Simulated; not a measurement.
# Br on Mo(110): the work function

The potential energy of an electron, averaged over planes parallel to the surface, for a clean slab of Mo(110) and one with Br on its upper face (PBE). Zero is each slab's Fermi level.

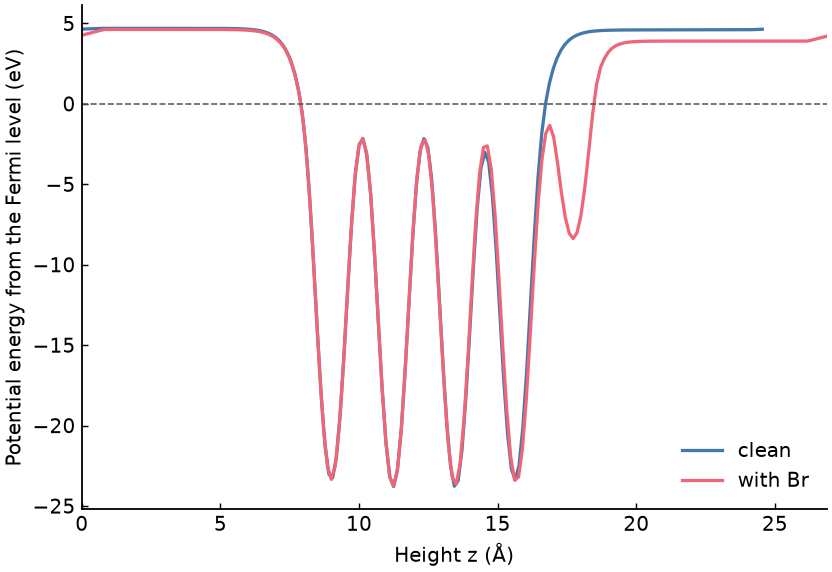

There is one Br atom to 14.0 Å² of surface. Br lowers the work function of the covered face from 4.60 to 3.90 eV; the bare lower face of the same slab stays at 4.63 eV. A drop means that the layer carries a dipole with its positive end outwards, of 0.05 e Å for each adsorbate. The slopes at the cell's edges are the counter-step of the dipole correction.

Values given without a source come from calculations.

What the underlying runs cost (PBE, cutoff 420 eV), all on 4 threads of Arm Neoverse V1, shared host:

| run | formula | atoms | k-mesh | wall time |
| --- | --- | --- | --- | --- |
| relaxation of atoms | Mo | 4 | 12×12×1 | 26 s |
| relaxation of atoms and DOS | Mo8Br | 18 | 6×6×1 | 9.6 min |
